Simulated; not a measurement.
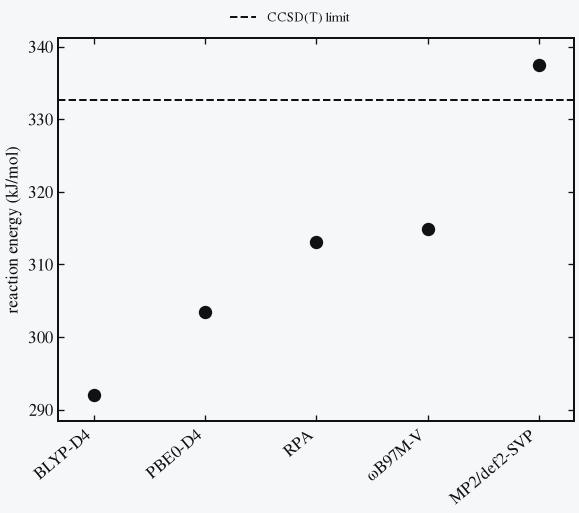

Electronic reaction energy of C₂H₉GeN (C[N](C)[GeH3]) → GeH₃ ([GeH3]) [doublet] + C₂H₆N (C[N]C) [doublet] (SMILES in brackets) at several levels (functionals in def2-TZVPP unless a basis is named), isolated molecules at PBE0-D4 triple-zeta geometries, minima by their frequencies, no zero-point or thermal terms. The line is frozen-core CCSD(T) at the basis limit (MP2 extrapolated from triple and quadruple zeta, plus CCSD(T) less MP2 in a smaller set). RPA holds a correlation term that converges slowly with the basis, so part of the distance to the limit is basis error. The distance of MP2/def2-SVP to the limit includes basis error. The limit lies 11.4 kJ/mol from CCSD(T)/def2-TZVPP, so the line itself is uncertain by a part of that.

What do zero-point energy and temperature add?

Zero-point change −20.7 kJ/mol; at 298.15 K and 1 bar the CCSD(T) limit plus thermal terms gives an enthalpy of reaction of 317.2 and a free energy of 265.1 kJ/mol (harmonic PBE0-D4 modes, ideal gas).

What range do the values span, the line included?

From 292.0 kJ/mol (BLYP-D4) to 337.5 kJ/mol (MP2/def2-SVP).

Note: no scalar relativity up to krypton; outer-core shells are correlated without core-valence functions, which makes the correlated values less sure.
